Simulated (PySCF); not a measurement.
# CH9FSi3: what the fields show

Input file:

```
{"job": {"kind": "uv", "xc": "CAM-B3LYP", "basis": "def2-SVPD", "nstates": 8, "ntriplets": 3}, "charge": 0, "multiplicity": 1}
C     -0.304572     1.794724    -0.628886
Si    -0.089820    -0.101809    -0.558137
Si    -1.760807    -1.030780     0.773526
Si     2.095724    -0.528725     0.078416
F      2.100998    -2.061896     0.600115
H     -0.170821     2.248930     0.349345
H     -1.298535     2.059846    -0.976754
H      0.409552     2.257238    -1.304583
H     -0.266284    -0.546550    -1.962676
H     -3.111997    -0.600143     0.394374
H     -1.758854    -2.493517     0.722487
H     -1.595480    -0.653169     2.181852
H      2.600566     0.197536     1.243033
H      3.149652    -0.542158    -0.934279
```

Run with:

```sh
OMP_NUM_THREADS=1 python probes_run.py task.json out
```

Geometry: GFN2-xTB.

Method: CAM-B3LYP/def2-SVPD, SCF density, gas phase in PySCF.

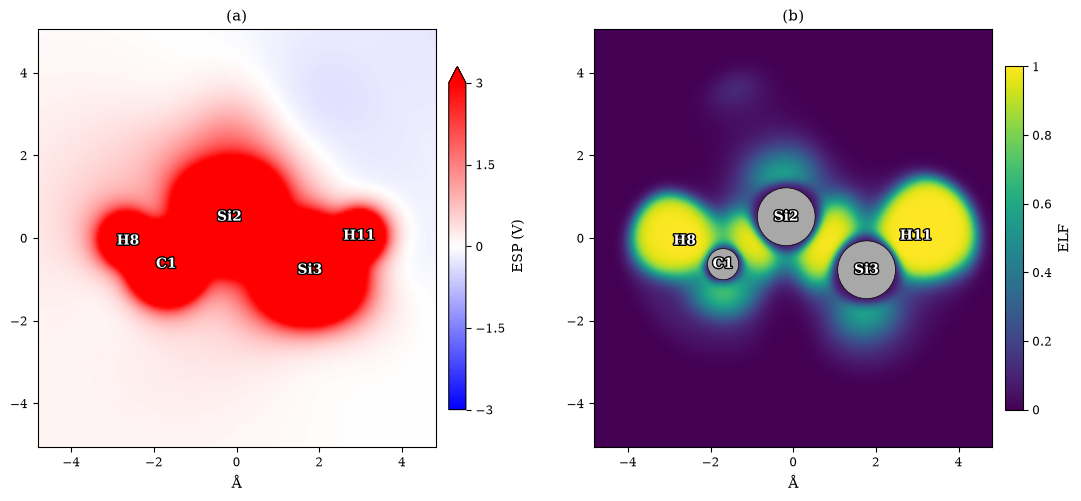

Figure 1. (a) electrostatic potential; (b) electron localisation function on the plane of atoms C1, Si2 and Si3. Grey discs cover the atomic cores in the ELF map.

Question: What do the fields say about this system?

Answer: Atoms in the plane: C, Si and H. C–Si (1.91 Å): the ELF peaks at about 0.95 between the atoms, as expected for localised, covalent bonding. Si–Si (2.33 Å): the ELF peaks at about 1 between the atoms (a covalent bond). C–H (1.09 Å): the ELF climbs to about 1 towards the hydrogen, as it does in any bond to H; an ordinary covalent bond to hydrogen. Si–H (1.46 Å): the ELF climbs to about 1 towards the hydrogen. In this plane, outside the dense part of the molecule, the potential is most negative (−0.3 V) near F5, which lies off the plane.

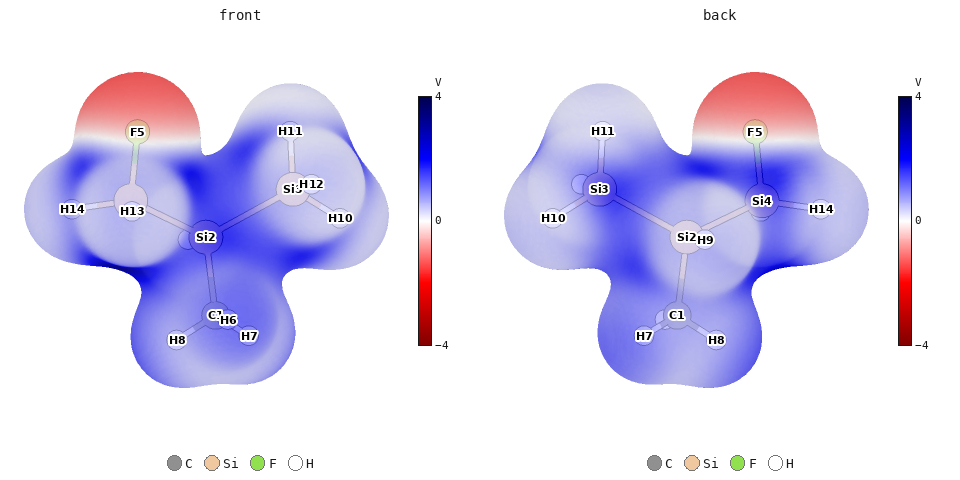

Figure 2. The molecular electrostatic potential painted on the density surface at 0.004 e/bohr³, seen from the front and from behind; the colour scale runs from red (negative) to blue (positive).

Question: Describe the electrostatic potential map.

Answer: The most negative region (about −1.3 V) lies over F5, the most positive (about +2.9 V) over Si4.

Question: How polar is the molecule by this calculation?

Answer: Its dipole moment is 2.37 D.

Run time: the TDDFT CAM-B3LYP/def2-SVPD run behind this (14 atoms in its input) needed 64 s on one thread of Arm Neoverse N1, with a peak memory of 0.85 GiB. The host was shared, so the time is rough.
